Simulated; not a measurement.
**AgF: levels of theory**

Aim: for AgF, compare levels of theory; the runs are relaxing the atoms and harmonic vibrations.

Method: DFT PBE, Gaussian basis def2-SVP, and further levels as typed in the inputs.

**1. Starting point**

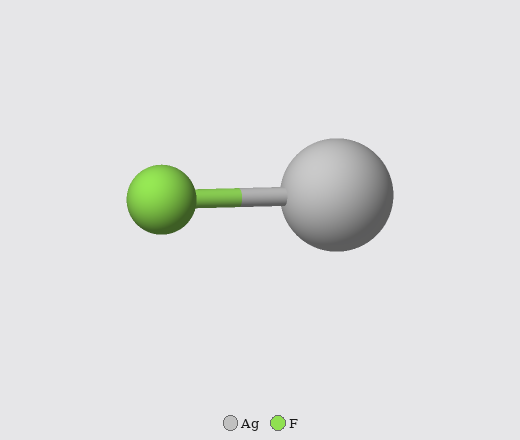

The starting structure, seen from a chosen angle (silver light grey, fluorine green).

Structure file:

```xyz
2

Ag    0.0000    0.0000    0.0000
F     0.0000    0.0000    1.9600
```

**2. Relaxing the atoms: AgF**

input.yaml

```yaml
relax:
  f_tol: 0.001
  max_steps: 200
crystal:
  periodic: [false, false, false]
  atoms:
    - { symbol: Ag, position_ang: [0.0, 0.0, 0.0] }
    - { symbol: F, position_ang: [0.0, 0.0, 1.96] }
basis:
  gaussian: { orbitals: def2-SVP }
hamiltonian:
  xc: pbe
```

Launch:

```sh
$ dft run input.yaml --threads 8 --pin off --max-ram 14336MiB --backend cpu --events-out ev --progress --plain --runs-dir out
```

The log of the run (excerpt; [...] marks lines left out):

```text
Warning: RAYON_NUM_THREADS=8 ignored (pool sized by the plan → 8); use --threads N
[...]
Functional definition: PBE
[...]
430 factors; their error is unknown
[...]
mean field -6710.75831170 eV, -246.6158192396 hartree, gradient 7.6e-6 eV, S^2 0.000000; 0 other end points of the search recorded, 0 dependent functions left out
[...]
reference -6710.75835055 eV, -246.6158206672 hartree; 14, 14 occupied and 31, 31 virtual orbitals, 430 factors
relax step   1: F+E_penalty+E_count = -6710.75831170 eV  Δ(F+E_penalty+E_count) = +0.000e0 eV  max|allowed force component| = 3.192e-1 eV/Å  Δτ_max = 0.0000 Å  (27 SCF iters, accepted)
[...]
relax step   3: F+E_penalty+E_count = -6710.76134041 eV  Δ(F+E_penalty+E_count) = -2.818e-4 eV  max|allowed force component| = 1.948e-3 eV/Å  Δτ_max = 0.0029 Å  (25 SCF iters, accepted)
[...]
relax step   4: F+E_penalty+E_count = -6710.76134053 eV  Δ(F+E_penalty+E_count) = -1.205e-7 eV  max|allowed force component| = 7.339e-6 eV/Å  Δτ_max = 0.0001 Å  (16 SCF iters, accepted)
430 factors; their error is unknown
mean field -6710.76134053 eV, -246.6159305470 hartree, gradient 2.4e-5 eV, S^2 0.000000; 1 other end points of the search recorded, 0 dependent functions left out
[...]
reference -6710.76137935 eV, -246.6159319737 hartree; 14, 14 occupied and 31, 31 virtual orbitals, 430 factors
Total energy: -6710.76137935 eV, -246.6159319737 hartree
Atom 0 at    -0.000000     0.000000    -0.009642 Å, force    -0.000000    -0.000000    -0.000007 eV/Å
Atom 1 at     0.000000    -0.000000     1.969642 Å, force     0.000000     0.000000     0.000007 eV/Å
Dipole moment:    -0.000000    -0.000000    -0.946308 e Å
```

Wall time 1.1 s (8 threads of Intel Xeon Platinum 8259CL at 2.50GHz (Skylake/Cascade Lake), shared host); peak memory 0.11 GiB.

Relaxation path:

| step | E - E(step 1) (eV) | largest force component (eV/Å) |
| --- | --- | --- |
| 1 | 0.0000 | 0.3192 |
| 2 | -0.0027 | 0.0952 |
| 3 | -0.0030 | 0.0019 |
| 4 | -0.0030 | 0.0000 |

Step 1 is the start.

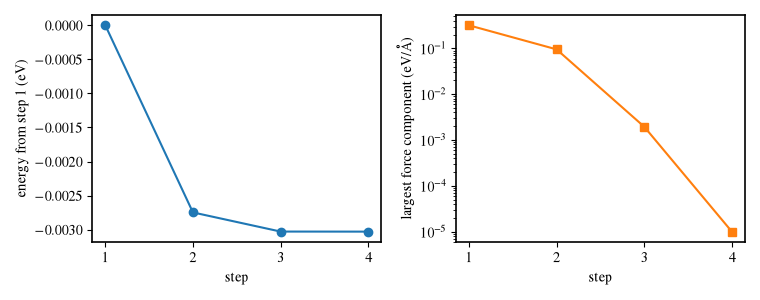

Energy and largest force along the relaxation.

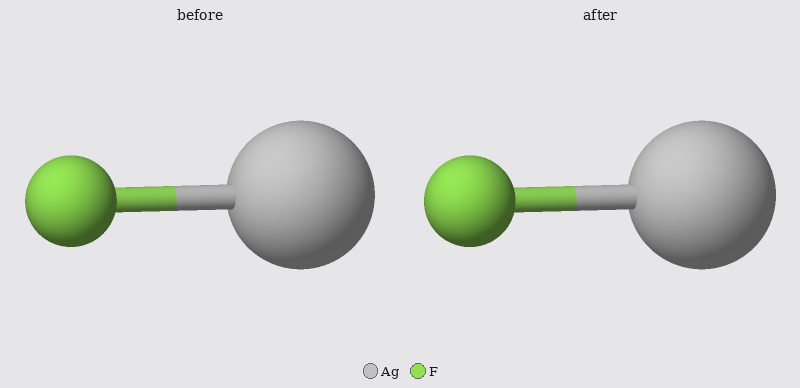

The structure before (left) and after (right) the relaxation, drawn at the same scale. The change is too small to see at this scale.

Before: Bond lengths: Ag1–F2 1.960 Å.

After: Bond lengths: Ag1–F2 1.979 Å.

**3. Harmonic vibrations**

It takes the final geometry of step 2.

input.yaml

```yaml
crystal:
  periodic: [false, false, false]
  atoms:
    - { symbol: Ag, position_ang: [0.0, 0.0, -0.0096424] }
    - { symbol: F, position_ang: [0.0, 0.0, 1.9696424] }
basis:
  gaussian: { orbitals: def2-SVP }
hamiltonian:
  xc: pbe
phonons: {}
```

Launch:

```sh
$ dft run input.yaml --threads 8 --pin off --max-ram 14336MiB --backend cpu --events-out ev --progress --plain --runs-dir out
```

The log of the run (excerpt; [...] marks lines left out):

```text
Warning: RAYON_NUM_THREADS=8 ignored (pool sized by the plan → 8); use --threads N
[...]
Functional definition: PBE
[...]
430 factors; their error is unknown
[...]
mean field -6710.76134053 eV, -246.6159305470 hartree, gradient 5.4e-6 eV, S^2 0.000000; 0 other end points of the search recorded, 0 dependent functions left out
[...]
reference -6710.76137935 eV, -246.6159319737 hartree; 14, 14 occupied and 31, 31 virtual orbitals, 430 factors
[...]
430 factors; their error is unknown
[...]
reference -6710.76132985 eV, -246.6159301545 hartree; 14, 14 occupied and 31, 31 virtual orbitals, 430 factors
Total energy: -6710.76137935 eV, -246.6159319737 hartree
Atom 0 at     0.000000     0.000000    -0.009642 Å, force    -0.000000    -0.000000    -0.000007 eV/Å
Atom 1 at     0.000000     0.000000     1.969642 Å, force     0.000000     0.000000     0.000007 eV/Å
Dipole moment:    -0.000000    -0.000000    -0.946309 e Å
Vibrations: 515.27 cm⁻¹, zero-point energy 0.031943 eV
```

Wall time 2.1 s (8 threads of Intel Xeon Platinum 8259CL at 2.50GHz (Skylake/Cascade Lake), shared host); peak memory 0.11 GiB.

Harmonic frequencies from the force constants, with rigid motions projected out (i: imaginary):

```tsv
mode	cm⁻¹
1	516
```

**4. Relaxing the atoms: Hartree-Fock, Gaussian basis def2-TZVPP**

input.yaml

```yaml
relax:
  f_tol: 0.001
  max_steps: 200
crystal:
  periodic: [false, false, false]
  atoms:
    - { symbol: Ag, position_ang: [0.0, 0.0, 0.0] }
    - { symbol: F, position_ang: [0.0, 0.0, 1.96] }
basis:
  gaussian: { orbitals: def2-TZVPP }
hamiltonian:
  xc: hf
```

Launch:

```sh
$ dft run input.yaml --threads 8 --pin off --max-ram 14336MiB --backend cpu --events-out ev --progress --plain --runs-dir out
```

The log of the run (excerpt; [...] marks lines left out):

```text
Warning: RAYON_NUM_THREADS=8 ignored (pool sized by the plan → 8); use --threads N
[...]
Functional definition: HF
[...]
686 factors; their error is unknown
[...]
mean field -6682.83444068 eV, -245.5896359073 hartree, gradient 2.1e-5 eV, S^2 0.000000; 0 other end points of the search recorded, 0 dependent functions left out
[...]
reference -6682.83444068 eV, -245.5896359073 hartree; 14, 14 occupied and 73, 73 virtual orbitals, 686 factors
[...]
reference -6682.86898823 eV, -245.5909055061 hartree; 14, 14 occupied and 73, 73 virtual orbitals, 686 factors
Total energy: -6682.86898823 eV, -245.5909055061 hartree
Atom 0 at    -0.000000    -0.000000    -0.032820 Å, force     0.000000     0.000000    -0.000184 eV/Å
Atom 1 at     0.000000     0.000000     1.992820 Å, force    -0.000000    -0.000000     0.000184 eV/Å
Dipole moment:     0.000000    -0.000000    -1.493699 e Å
```

Run time: 1.6 s. Hardware: 8 threads of Intel Xeon Platinum 8259CL at 2.50GHz (Skylake/Cascade Lake), shared host; peak memory 0.14 GiB.

Relaxation path:

| step | energy from step 1 (eV) | largest force component (eV/Å) |
| --- | --- | --- |
| 1 | 0.0000 | 1.1119 |
| 2 | -0.0318 | 0.2889 |
| 3 | -0.0345 | 0.0176 |
| 4 | -0.0345 | 0.0002 |

Step 1 is the start.

Before: Bond lengths: Ag1–F2 1.960 Å.

After: Bond lengths: Ag1–F2 2.026 Å.

**5. Harmonic vibrations**

It takes the final geometry of step 4.

input.yaml

```yaml
crystal:
  periodic: [false, false, false]
  atoms:
    - { symbol: Ag, position_ang: [0.0, 0.0, -0.03281978] }
    - { symbol: F, position_ang: [0.0, 0.0, 1.99281978] }
basis:
  gaussian: { orbitals: def2-TZVPP }
hamiltonian:
  xc: hf
phonons: {}
```

Launch:

```sh
$ dft run input.yaml --threads 8 --pin off --max-ram 14336MiB --backend cpu --events-out ev --progress --plain --runs-dir out
```

The log of the run (excerpt; [...] marks lines left out):

```text
Warning: RAYON_NUM_THREADS=8 ignored (pool sized by the plan → 8); use --threads N
[...]
Functional definition: HF
[...]
686 factors; their error is unknown
[...]
mean field -6682.86898823 eV, -245.5909055061 hartree, gradient 1.9e-5 eV, S^2 0.000000; 0 other end points of the search recorded, 0 dependent functions left out
[...]
reference -6682.86898823 eV, -245.5909055061 hartree; 14, 14 occupied and 73, 73 virtual orbitals, 686 factors
[...]
686 factors; their error is unknown
[...]
reference -6682.86894276 eV, -245.5909038351 hartree; 14, 14 occupied and 73, 73 virtual orbitals, 686 factors
Total energy: -6682.86898823 eV, -245.5909055061 hartree
Atom 0 at     0.000000     0.000000    -0.032820 Å, force    -0.000000     0.000000    -0.000184 eV/Å
Atom 1 at     0.000000     0.000000     1.992820 Å, force     0.000000    -0.000000     0.000184 eV/Å
Dipole moment:     0.000000    -0.000000    -1.493699 e Å
Vibrations: 491.39 cm⁻¹, zero-point energy 0.030462 eV
```

Wall time 3 s (8 threads of Intel Xeon Platinum 8259CL at 2.50GHz (Skylake/Cascade Lake), shared host); peak memory 0.14 GiB.

Harmonic frequencies from the force constants, with rigid motions projected out (i: imaginary):

```tsv
mode	cm⁻¹
1	492
```

**6. Relaxing the atoms: PBE, Gaussian basis def2-TZVPP**

input.yaml

```yaml
relax:
  f_tol: 0.001
  max_steps: 200
crystal:
  periodic: [false, false, false]
  atoms:
    - { symbol: Ag, position_ang: [0.0, 0.0, 0.0] }
    - { symbol: F, position_ang: [0.0, 0.0, 1.96] }
basis:
  gaussian: { orbitals: def2-TZVPP }
hamiltonian:
  xc: pbe
```

Launch:

```sh
$ dft run input.yaml --threads 8 --pin off --max-ram 14336MiB --backend cpu --events-out ev --progress --plain --runs-dir out
```

The log of the run (excerpt; [...] marks lines left out):

```text
Warning: RAYON_NUM_THREADS=8 ignored (pool sized by the plan → 8); use --threads N
[...]
Functional definition: PBE
[...]
500 factors; their error is unknown
[...]
mean field -6715.33655441 eV, -246.7840665561 hartree, gradient 7.6e-5 eV, S^2 0.000000; 0 other end points of the search recorded, 0 dependent functions left out
[...]
reference -6715.33659763 eV, -246.7840681443 hartree; 14, 14 occupied and 73, 73 virtual orbitals, 500 factors
[...]
reference -6715.34197601 eV, -246.7842657963 hartree; 14, 14 occupied and 73, 73 virtual orbitals, 500 factors
Total energy: -6715.34197601 eV, -246.7842657963 hartree
Atom 0 at     0.000000    -0.000000    -0.013504 Å, force     0.000000    -0.000000    -0.000030 eV/Å
Atom 1 at    -0.000000     0.000000     1.973504 Å, force    -0.000000     0.000000     0.000030 eV/Å
Dipole moment:     0.000000     0.000000    -1.048841 e Å
```

Wall time 1.8 s (8 threads of Intel Xeon Platinum 8259CL at 2.50GHz (Skylake/Cascade Lake), shared host); peak memory 0.14 GiB.

Step by step:

| step | E - E(step 1) (eV) | largest force component (eV/Å) |
| --- | --- | --- |
| 1 | 0.0000 | 0.4077 |
| 2 | -0.0047 | 0.1440 |
| 3 | -0.0054 | 0.0049 |
| 4 | -0.0054 | 0.0000 |

Step 1 is the start.

Before: Bond lengths: Ag1–F2 1.960 Å.

After: Bond lengths: Ag1–F2 1.987 Å.

**7. Harmonic vibrations**

It takes the final geometry of step 6.

input.yaml

```yaml
crystal:
  periodic: [false, false, false]
  atoms:
    - { symbol: Ag, position_ang: [0.0, 0.0, -0.01350424] }
    - { symbol: F, position_ang: [0.0, 0.0, 1.97350424] }
basis:
  gaussian: { orbitals: def2-TZVPP }
hamiltonian:
  xc: pbe
phonons: {}
```

Launch:

```sh
$ dft run input.yaml --threads 8 --pin off --max-ram 14336MiB --backend cpu --events-out ev --progress --plain --runs-dir out
```

The log of the run (excerpt; [...] marks lines left out):

```text
Warning: RAYON_NUM_THREADS=8 ignored (pool sized by the plan → 8); use --threads N
[...]
Functional definition: PBE
[...]
500 factors; their error is unknown
[...]
mean field -6715.34193289 eV, -246.7842642114 hartree, gradient 4.5e-5 eV, S^2 0.000000; 0 other end points of the search recorded, 0 dependent functions left out
[...]
reference -6715.34197601 eV, -246.7842657963 hartree; 14, 14 occupied and 73, 73 virtual orbitals, 500 factors
[...]
500 factors; their error is unknown
[...]
reference -6715.34193181 eV, -246.7842641717 hartree; 14, 14 occupied and 73, 73 virtual orbitals, 500 factors
Total energy: -6715.34197601 eV, -246.7842657963 hartree
Atom 0 at     0.000000     0.000000    -0.013504 Å, force     0.000000    -0.000000    -0.000031 eV/Å
Atom 1 at     0.000000     0.000000     1.973504 Å, force    -0.000000     0.000000     0.000031 eV/Å
Dipole moment:     0.000000    -0.000000    -1.048840 e Å
Vibrations: 486.57 cm⁻¹, zero-point energy 0.030164 eV
```

It took 3.4 s on 8 threads of Intel Xeon Platinum 8259CL at 2.50GHz (Skylake/Cascade Lake), shared host; peak memory 0.14 GiB.

Harmonic frequencies from the force constants, with rigid motions projected out (i: imaginary):

```tsv
mode	cm⁻¹
1	487
```

**8. Relaxing the atoms: r2SCAN, Gaussian basis def2-TZVPP**

input.yaml

```yaml
relax:
  f_tol: 0.001
  max_steps: 200
crystal:
  periodic: [false, false, false]
  atoms:
    - { symbol: Ag, position_ang: [0.0, 0.0, 0.0] }
    - { symbol: F, position_ang: [0.0, 0.0, 1.96] }
basis:
  gaussian: { orbitals: def2-TZVPP }
hamiltonian:
  xc: r2scan
```

Launch:

```sh
$ dft run input.yaml --threads 8 --pin off --max-ram 14336MiB --backend cpu --events-out ev --progress --plain --runs-dir out
```

The log of the run (excerpt; [...] marks lines left out):

```text
Warning: RAYON_NUM_THREADS=8 ignored (pool sized by the plan → 8); use --threads N
[...]
Functional definition: r2SCAN
[...]
500 factors; their error is unknown
[...]
mean field -6717.67111523 eV, -246.8698600837 hartree, gradient 4.7e-6 eV, S^2 0.000000; 0 other end points of the search recorded, 0 dependent functions left out
[...]
reference -6717.67113138 eV, -246.8698606773 hartree; 14, 14 occupied and 73, 73 virtual orbitals, 500 factors
[...]
reference -6717.67195646 eV, -246.8698909984 hartree; 14, 14 occupied and 73, 73 virtual orbitals, 500 factors
Total energy: -6717.67195646 eV, -246.8698909984 hartree
Atom 0 at     0.000000     0.000000    -0.005103 Å, force    -0.000000     0.000000    -0.000697 eV/Å
Atom 1 at    -0.000000    -0.000000     1.965103 Å, force     0.000000    -0.000000     0.000697 eV/Å
Dipole moment:     0.000000     0.000000    -1.113378 e Å
```

Run time: 2.4 s. Hardware: 8 threads of Intel Xeon Platinum 8259CL at 2.50GHz (Skylake/Cascade Lake), shared host; peak memory 0.16 GiB.

The steps of the relaxation:

```
step  E - E(step 1) (eV)  largest force component (eV/Å)
   1              0.0000                          0.1624
   2             -0.0007                          0.0539
   3             -0.0008                          0.0007
```

Step 1 is the start.

Before: Bond lengths: Ag1–F2 1.960 Å.

After: Bond lengths: Ag1–F2 1.970 Å.

**9. Harmonic vibrations**

It takes the final geometry of step 8.

input.yaml

```yaml
crystal:
  periodic: [false, false, false]
  atoms:
    - { symbol: Ag, position_ang: [0.0, 0.0, -0.00510346] }
    - { symbol: F, position_ang: [0.0, 0.0, 1.96510346] }
basis:
  gaussian: { orbitals: def2-TZVPP }
hamiltonian:
  xc: r2scan
phonons: {}
```

Launch:

```sh
$ dft run input.yaml --threads 8 --pin off --max-ram 14336MiB --backend cpu --events-out ev --progress --plain --runs-dir out
```

The log of the run (excerpt; [...] marks lines left out):

```text
Warning: RAYON_NUM_THREADS=8 ignored (pool sized by the plan → 8); use --threads N
[...]
Functional definition: r2SCAN
[...]
500 factors; their error is unknown
[...]
mean field -6717.67194032 eV, -246.8698904050 hartree, gradient 4.8e-6 eV, S^2 0.000000; 0 other end points of the search recorded, 0 dependent functions left out
[...]
reference -6717.67195646 eV, -246.8698909984 hartree; 14, 14 occupied and 73, 73 virtual orbitals, 500 factors
[...]
reference -6717.67190631 eV, -246.8698891552 hartree; 14, 14 occupied and 73, 73 virtual orbitals, 500 factors
Total energy: -6717.67195646 eV, -246.8698909984 hartree
Atom 0 at     0.000000     0.000000    -0.005103 Å, force    -0.000000     0.000000    -0.000697 eV/Å
Atom 1 at     0.000000     0.000000     1.965103 Å, force     0.000000    -0.000000     0.000697 eV/Å
Dipole moment:    -0.000000     0.000000    -1.113378 e Å
Vibrations: 509.58 cm⁻¹, zero-point energy 0.031590 eV
```

Wall time 5 s (8 threads of Intel Xeon Platinum 8259CL at 2.50GHz (Skylake/Cascade Lake), shared host); peak memory 0.16 GiB.

Harmonic frequencies from the force constants, with rigid motions projected out (i: imaginary):

```tsv
mode	cm⁻¹
1	510
```

**10. Relaxing the atoms: B3LYP, Gaussian basis def2-TZVPP**

input.yaml

```yaml
relax:
  f_tol: 0.001
  max_steps: 200
crystal:
  periodic: [false, false, false]
  atoms:
    - { symbol: Ag, position_ang: [0.0, 0.0, 0.0] }
    - { symbol: F, position_ang: [0.0, 0.0, 1.96] }
basis:
  gaussian: { orbitals: def2-TZVPP }
hamiltonian:
  xc: { name: B3LYP }
```

Launch:

```sh
$ dft run input.yaml --threads 8 --pin off --max-ram 14336MiB --backend cpu --events-out ev --progress --plain --runs-dir out
```

The log of the run (excerpt; [...] marks lines left out):

```text
Warning: RAYON_NUM_THREADS=8 ignored (pool sized by the plan → 8); use --threads N
[...]
Functional definition: B3LYP
[...]
518 factors; their error is unknown
[...]
mean field -6718.99648806 eV, -246.9185666368 hartree, gradient 9.4e-6 eV, S^2 0.000000; 0 other end points of the search recorded, 0 dependent functions left out
[...]
reference -6718.99668785 eV, -246.9185739791 hartree; 14, 14 occupied and 73, 73 virtual orbitals, 518 factors
[...]
reference -6719.00439091 eV, -246.9188570612 hartree; 14, 14 occupied and 73, 73 virtual orbitals, 518 factors
Total energy: -6719.00439091 eV, -246.9188570612 hartree
Atom 0 at    -0.000000    -0.000000    -0.015800 Å, force     0.000000    -0.000000    -0.000035 eV/Å
Atom 1 at     0.000000     0.000000     1.975800 Å, force    -0.000000     0.000000     0.000035 eV/Å
Dipole moment:    -0.000000     0.000000    -1.161684 e Å
```

It took 2.2 s on 8 threads of Intel Xeon Platinum 8259CL at 2.50GHz (Skylake/Cascade Lake), shared host; peak memory 0.15 GiB.

The steps of the relaxation:

| step | E - E(step 1) (eV) | largest force component (eV/Å) |
| --- | --- | --- |
| 1 | 0.0000 | 0.5008 |
| 2 | -0.0069 | 0.1604 |
| 3 | -0.0077 | 0.0057 |
| 4 | -0.0077 | 0.0000 |

Step 1 is the start.

Before: Bond lengths: Ag1–F2 1.960 Å.

After: Bond lengths: Ag1–F2 1.992 Å.

**11. Harmonic vibrations**

It takes the final geometry of step 10.

input.yaml

```yaml
crystal:
  periodic: [false, false, false]
  atoms:
    - { symbol: Ag, position_ang: [0.0, 0.0, -0.01579989] }
    - { symbol: F, position_ang: [0.0, 0.0, 1.97579989] }
basis:
  gaussian: { orbitals: def2-TZVPP }
hamiltonian:
  xc: { name: B3LYP }
phonons: {}
```

Launch:

```sh
$ dft run input.yaml --threads 8 --pin off --max-ram 14336MiB --backend cpu --events-out ev --progress --plain --runs-dir out
```

The log of the run (excerpt; [...] marks lines left out):

```text
Warning: RAYON_NUM_THREADS=8 ignored (pool sized by the plan → 8); use --threads N
[...]
Functional definition: B3LYP
[...]
518 factors; their error is unknown
[...]
mean field -6719.00419114 eV, -246.9188497199 hartree, gradient 8.4e-6 eV, S^2 0.000000; 0 other end points of the search recorded, 0 dependent functions left out
[...]
reference -6719.00439091 eV, -246.9188570612 hartree; 14, 14 occupied and 73, 73 virtual orbitals, 518 factors
[...]
reference -6719.00434497 eV, -246.9188553728 hartree; 14, 14 occupied and 73, 73 virtual orbitals, 518 factors
Total energy: -6719.00439091 eV, -246.9188570612 hartree
Atom 0 at     0.000000     0.000000    -0.015800 Å, force     0.000000    -0.000000    -0.000035 eV/Å
Atom 1 at     0.000000     0.000000     1.975800 Å, force    -0.000000     0.000000     0.000035 eV/Å
Dipole moment:    -0.000000     0.000000    -1.161684 e Å
Vibrations: 496.00 cm⁻¹, zero-point energy 0.030748 eV
```

It took 4 s on 8 threads of Intel Xeon Platinum 8259CL at 2.50GHz (Skylake/Cascade Lake), shared host; peak memory 0.15 GiB.

Harmonic frequencies from the force constants, with rigid motions projected out (i: imaginary):

```tsv
mode	cm⁻¹
1	496
```

**12. Relaxing the atoms: PBE0, Gaussian basis def2-TZVPP**

input.yaml

```yaml
relax:
  f_tol: 0.001
  max_steps: 200
crystal:
  periodic: [false, false, false]
  atoms:
    - { symbol: Ag, position_ang: [0.0, 0.0, 0.0] }
    - { symbol: F, position_ang: [0.0, 0.0, 1.96] }
basis:
  gaussian: { orbitals: def2-TZVPP }
hamiltonian:
  xc: pbe0
```

Launch:

```sh
$ dft run input.yaml --threads 8 --pin off --max-ram 14336MiB --backend cpu --events-out ev --progress --plain --runs-dir out
```

The log of the run (excerpt; [...] marks lines left out):

```text
Warning: RAYON_NUM_THREADS=8 ignored (pool sized by the plan → 8); use --threads N
[...]
Functional definition: PBE0
[...]
542 factors; their error is unknown
[...]
mean field -6714.70326138 eV, -246.7607934664 hartree, gradient 7.3e-5 eV, S^2 0.000000; 0 other end points of the search recorded, 0 dependent functions left out
[...]
reference -6714.70329564 eV, -246.7607947253 hartree; 14, 14 occupied and 73, 73 virtual orbitals, 542 factors
[...]
reference -6714.70679361 eV, -246.7609232736 hartree; 14, 14 occupied and 73, 73 virtual orbitals, 542 factors
Total energy: -6714.70679361 eV, -246.7609232736 hartree
Atom 0 at    -0.000000    -0.000000    -0.010541 Å, force    -0.000000     0.000000    -0.000010 eV/Å
Atom 1 at     0.000000     0.000000     1.970541 Å, force     0.000000    -0.000000     0.000010 eV/Å
Dipole moment:    -0.000000     0.000000    -1.191697 e Å
```

Wall time 2 s (8 threads of Intel Xeon Platinum 8259CL at 2.50GHz (Skylake/Cascade Lake), shared host); peak memory 0.15 GiB.

Relaxation path:

| step | energy from step 1 (eV) | largest force component (eV/Å) |
| --- | --- | --- |
| 1 | 0.0000 | 0.3379 |
| 2 | -0.0031 | 0.1077 |
| 3 | -0.0035 | 0.0026 |
| 4 | -0.0035 | 0.0000 |

Step 1 is the start.

Before: Bond lengths: Ag1–F2 1.960 Å.

After: Bond lengths: Ag1–F2 1.981 Å.

[end of part 1 of 2]
